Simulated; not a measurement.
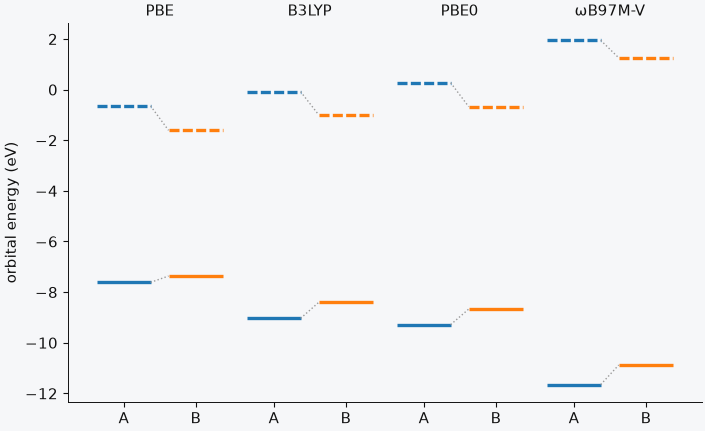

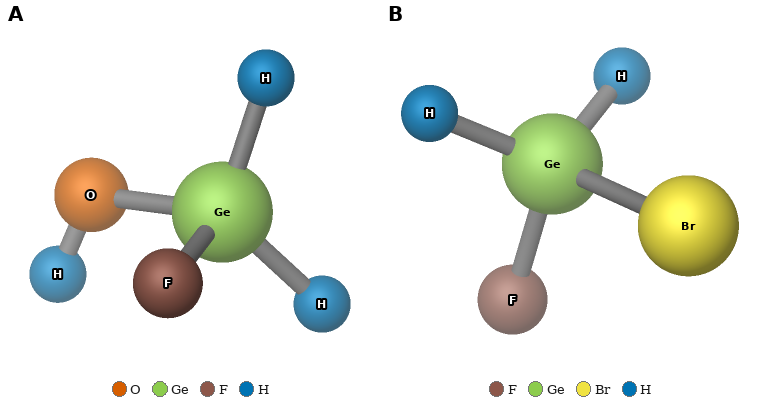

One change: A, GeH₃OF (SMILES [OH][GeH2][F]), becomes B, GeH₂BrF (SMILES [F][GeH2][Br]). OH on Ge is replaced by Br. HOMO (solid) and LUMO (dashed) computed in def2-TZVPP at PBE0-D4/def2-TZVP geometries, both minima by their frequencies, gas phase. Empty levels above zero depend strongly on the basis.

**What does the change do to HOMO and LUMO?**

PBE: the HOMO rises by 0.25 eV, the LUMO falls by 0.97 eV, and the separation goes from 6.97 to 5.75 eV. B3LYP: the HOMO rises by 0.63 eV, the LUMO falls by 0.91 eV, and the separation goes from 8.96 to 7.42 eV. PBE0: the HOMO rises by 0.61 eV, the LUMO falls by 0.94 eV, and the separation goes from 9.56 to 8.00 eV. ωB97M-V: the HOMO rises by 0.77 eV, the LUMO falls by 0.69 eV, and the separation goes from 13.60 to 12.14 eV.

**Do the functionals agree on the effect?**

They agree on the direction for both levels; the HOMO shift lies between 0.25 and 0.77 eV and the LUMO shift between −0.97 and −0.69 eV, while the separations themselves differ by up to 6.6 eV between functionals.
